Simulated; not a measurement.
Ba₂CaVC₆N₆, 64 atoms, a = 11.19 Å, b = 11.19 Å, c = 11.19 Å, α = 90.00°, β = 90.00°, γ = 90.00°.

Space group Fm-3m; a structure generated by program, which may or may not match a known phase; spin-polarised.

Method: DFT PBE, scalar-relativistic, plane waves, PAW.

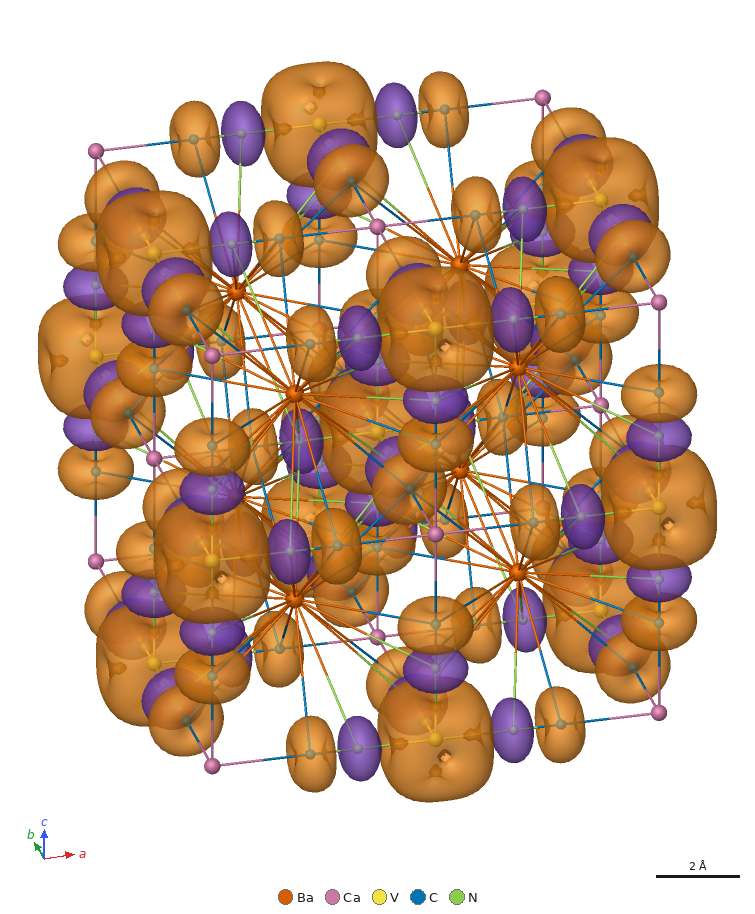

Ba₂CaVC₆N₆. Isosurfaces of the spin density (up minus down) at +0.008 (orange) and −0.008 e/Å³ (purple), seen at an oblique angle. Sticks mark near contacts.

Core electrons are frozen (PAW), and the valence fields are smoothed inside the atomic spheres.

Which atoms carry the moments, and with what signs?

Answer. The spin density sits on V: +0.8 μB (×4) in one cell of 64 atoms: parallel moments, as they must be, since the calculation's own cell holds one magnetic site. The cell of the calculation (16 atoms) carries 1.0 μB of net spin moment.

The run behind this (16 atoms in its input, 3 SCF iterations) took 2.5 min on one thread of Intel Xeon 6975P-C (Granite Rapids), with a peak memory of 1.9 GiB. The host was shared, so the time is rough. The program was a development build.
